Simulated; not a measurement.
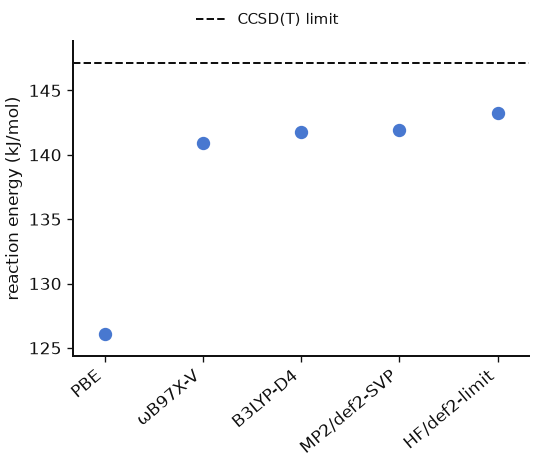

Electronic reaction energy of CH₆OSSi (O[SiH2]CS) + CH₇NOSi (N[SiH2]CO) → CH₈O₂Si₂ (OC[SiH2][SiH2]O) + CH₅NS (NCS) (SMILES in brackets) at several levels (functionals in def2-TZVPP unless a basis is named), isolated molecules at PBE0-D4 triple-zeta geometries, minima by their frequencies, no zero-point or thermal terms. The line is frozen-core CCSD(T) at the basis limit (MP2 extrapolated from triple and quadruple zeta, plus CCSD(T) less MP2 in a smaller set). No dispersion term is added to PBE. The distance of MP2/def2-SVP to the limit includes basis error.

What do zero-point energy and temperature add?

Zero-point change 0.1 kJ/mol; at 298.15 K and 1 bar the CCSD(T) limit plus thermal terms gives an enthalpy of reaction of 149.6 and a free energy of 142.9 kJ/mol (harmonic PBE0-D4 modes, ideal gas).

Give the values.

```
        level  kJ/mol  less CCSD(T) limit
          PBE   126.1               −21.1
      ωB97X-V   140.9                −6.3
     B3LYP-D4   141.8                −5.4
 MP2/def2-SVP   141.9                −5.2
HF/def2-limit   143.3                −3.9
CCSD(T) limit   147.2                 0.0
```

Note: one conformer of each flexible molecule.
